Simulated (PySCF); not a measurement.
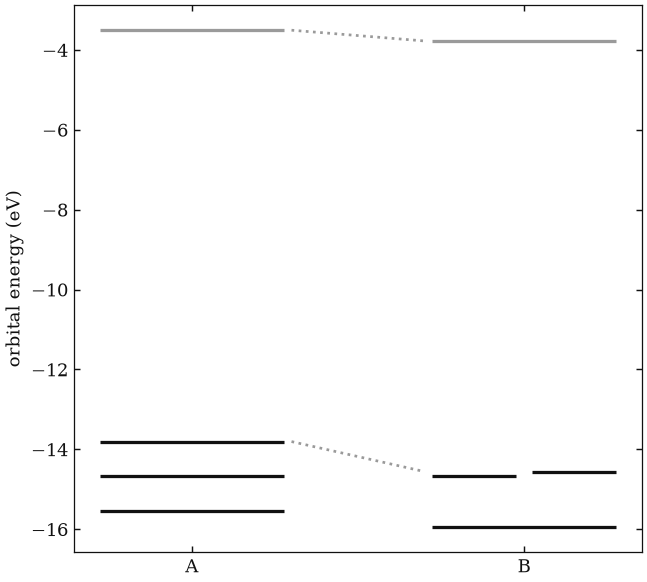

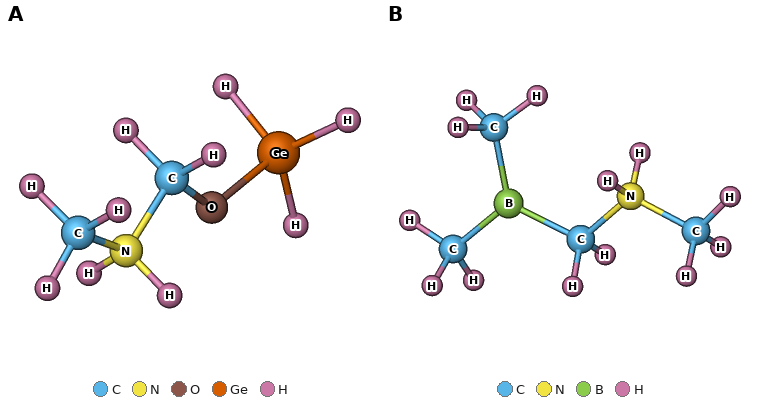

Related molecules: A is C₂H₁₀GeNO⁺, SMILES C[NH2+]C[O][GeH3], singlet; B is C₄H₁₃BN⁺, SMILES C[NH2+]CB(C)C. Frontier orbital energies, CAM-B3LYP/def2-SVPD, PySCF, at a GFN2-xTB geometry (no frequency check); drawn are at most three filled levels and, in grey, the LUMO with any level within 0.03 eV of it; dotted lines join the HOMOs and the LUMOs.

What does the change do to the frontier levels?

Answer. From A to B the HOMO falls by 0.75 eV and the LUMO falls by 0.27 eV, so the separation goes from 10.30 to 10.78 eV.

Caveats, for all or some of the runs: one conformer of a flexible molecule; the tight-binding geometry is rougher than a DFT one and adds to the error.

Of two timed runs behind this (TDDFT CAM-B3LYP/def2-SVPD; inputs of 15 to 19 atoms), the shorter took 37 s of wall time and the longer 42 s, on one thread of Arm Neoverse V1. The hosts were shared with other jobs.
